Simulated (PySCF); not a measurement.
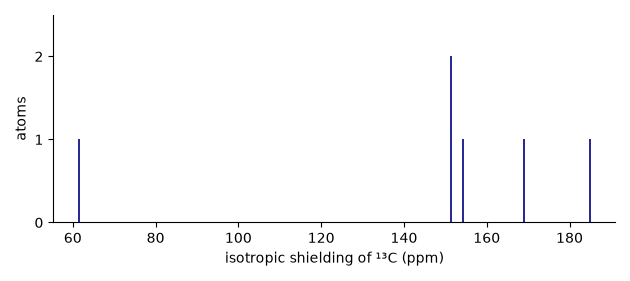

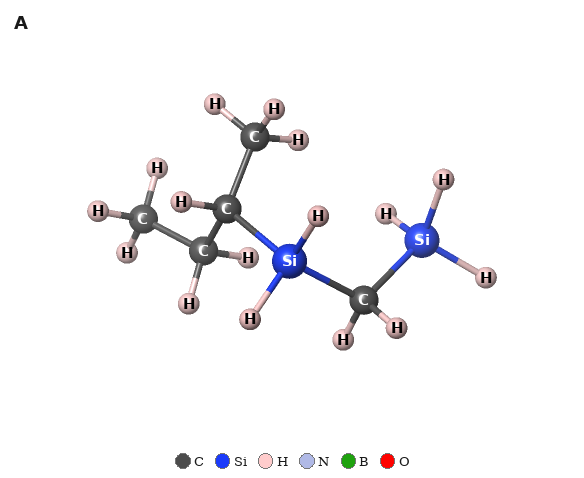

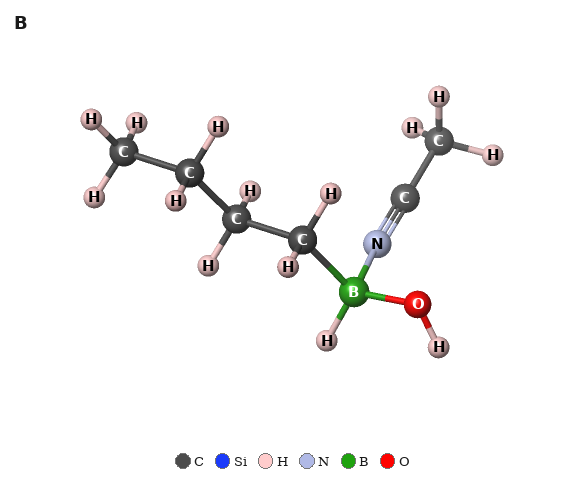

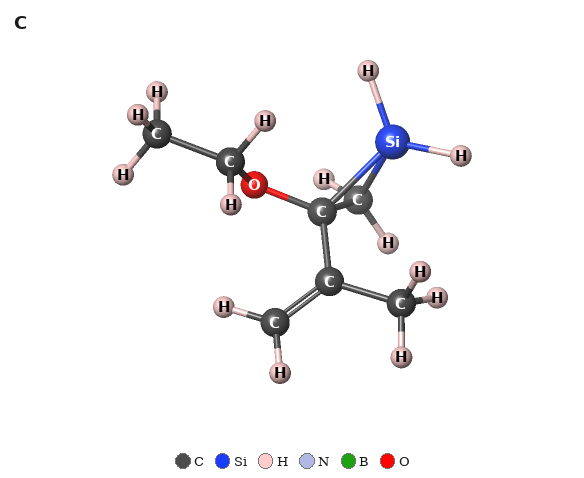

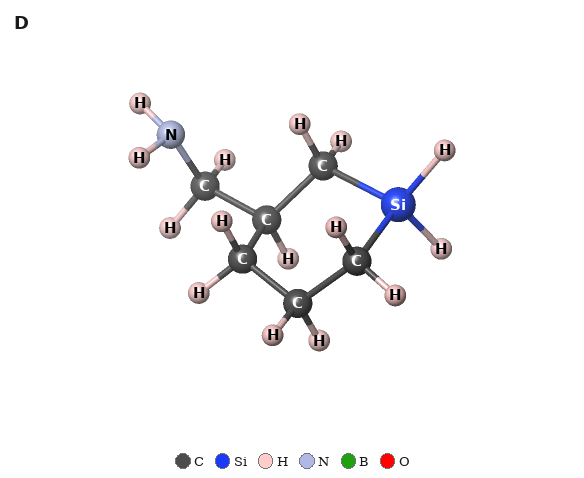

The sticks are computed shieldings of one of the molecules, for one fixed geometry (GFN2-xTB) with near-equal lines merged to their mean. Low shielding means a high chemical shift. Method: GIAO PBE0/pcSseg-1 NMR shielding, non-relativistic, gas phase (PySCF 2.14.0).

### Which molecule gives this pattern?

B, `CC#[N+][B@@H-](O)CCCC`. Its 6 C atoms give lines at 61.4, 151.3 (2 atoms), 154.2, 169.1, 184.9 ppm.

The geometry is semi-empirical. Around B, Si such bond lengths and angles can be off by a tenth of an ångström or more and by several degrees, and values that hang on the shape move with them.

Timing: 4 timed runs behind this (PBE0/pcSseg-1 NMR shielding; inputs of 23 atoms) took 88 s to 1.7 min of wall time each, on one thread of Arm Neoverse N1. The hosts were shared with other jobs, which can slow a run.
